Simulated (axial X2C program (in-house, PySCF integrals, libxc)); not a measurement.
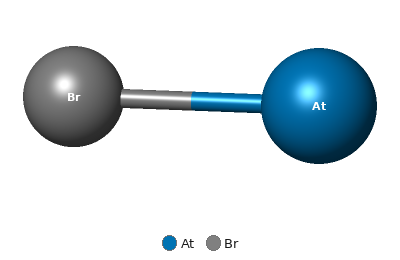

*The molecule at the reference distance of 2.632 Å.*

## Relativistic diatomic calculation, with input and output: AtBr

System: AtBr, single determinant with M_S = 0 and |Λ| = 0.
Method: TPSSh, spin-free X2C-1e, At dyall-cv3z, Br dyall-cv3z (cores contracted) (axial X2C program (in-house, PySCF integrals, libxc)).

## Input file
```
{"zs": [85, 35], "q": 0, "bas": ["dyall-cv3z", "dyall-cv3z"], "levels": ["PBE0", "HF", "TPSSh"], "cc": true, "r0": 2.61, "thr": -1.0, "nmax": 90, "npts": 10, "nst": 2, "ntry": 6}
```

The line is the task of a batch: nuclear charges, charge, bases, the levels to run, a first guess of the distance and further settings. This report covers TPSSh without spin-orbit coupling. The log is that of the reference distance 2.632 Å.

Launched within a batch (the task file carries these settings):
```bash
python <driver script> task.json out
```

## Log
```
spin-free X2C-1e  TPSSh
basis functions 250  fitting functions 1395  grid points 5802
iter        total energy     max residual
   1     -25479.285795984     1.68e-01
   2     -25479.286947154     8.74e-03
   3     -25479.287238802     2.42e-02
   4     -25479.287281141     2.48e-03
   5     -25479.287283490     7.87e-03
   6     -25479.287296230     1.10e-03
   7     -25479.287296253     4.52e-04
   8     -25479.287296720     1.92e-04
   9     -25479.287296728     2.81e-05
  10     -25479.287296733     1.48e-05
converged
one-electron -36035.27472211  Coulomb 10470.98404281  exact exchange -50.57969534  xc functional -462.55605677  nuclear repulsion 598.13913468
```

## The points of the curve

```csv
R (Å),E (hartree),"dipole (D; origin at the first atom, positive when the second is positive)",highest filled (eV),lowest empty (eV)
2.290,−25479.262299,−0.75,−6.41,−2.67
2.395,−25479.279623,−0.97,−6.57,−3.26
2.474,−25479.285917,−1.12,−6.69,−3.67
2.553,−25479.288104,−1.26,−6.79,−4.05
2.632,−25479.287297,−1.39,−6.89,−4.40
2.724,−25479.283686,−1.53,−6.99,−4.77
2.816,−25479.278145,−1.66,−7.08,−5.10
2.935,−25479.269337,−1.81,−7.18,−5.47
3.079,−25479.257425,−1.96,−7.29,−5.86
3.290,−25479.240045,−2.15,−7.41,−6.30
```

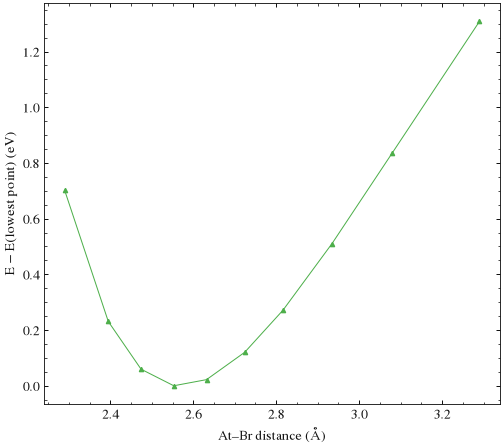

*Energy at 10 bond lengths, for one set of occupations held fixed; the line joins the points.*

A polynomial of degree 6 through 9 points gives rₑ = 2.568 Å, ωₑ = 240.9 cm⁻¹, ωₑxₑ = 0.53 cm⁻¹ and Bₑ = 0.04458 cm⁻¹. The minimum lies 2.19 eV below At + Br, each computed as one determinant at the same level.

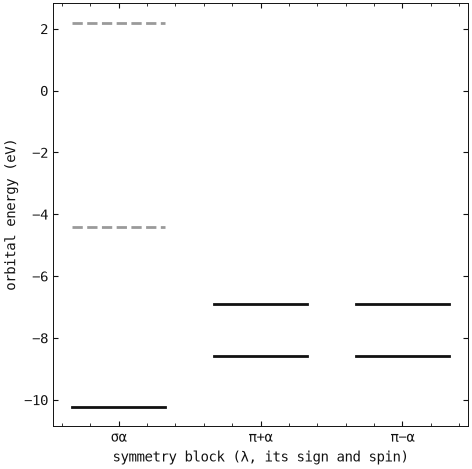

*Orbital energies near the frontier at 2.63 Å, filled (solid) and empty (dashed); a label such as π−α means λ = −1 and α spin, and the β levels equal the α ones.*

The highest filled orbital (π+α; 69 % At p, 29 % Br p) lies at −6.89 eV, the lowest empty one (σα; 52 % At p, 34 % Br p) at −4.40 eV.

## Results in brief

- outcome: converged
- bond length rₑ: 2.568 Å
- ωₑ: 240.9 cm⁻¹
- energy at the minimum: −25479.28815 hartree
- depth below the fragments: 2.19 eV
- hardware: 1 thread of Arm Neoverse V1, 24 GiB of memory available, shared host
- wall time: 14 s
- peak memory: 1 GiB
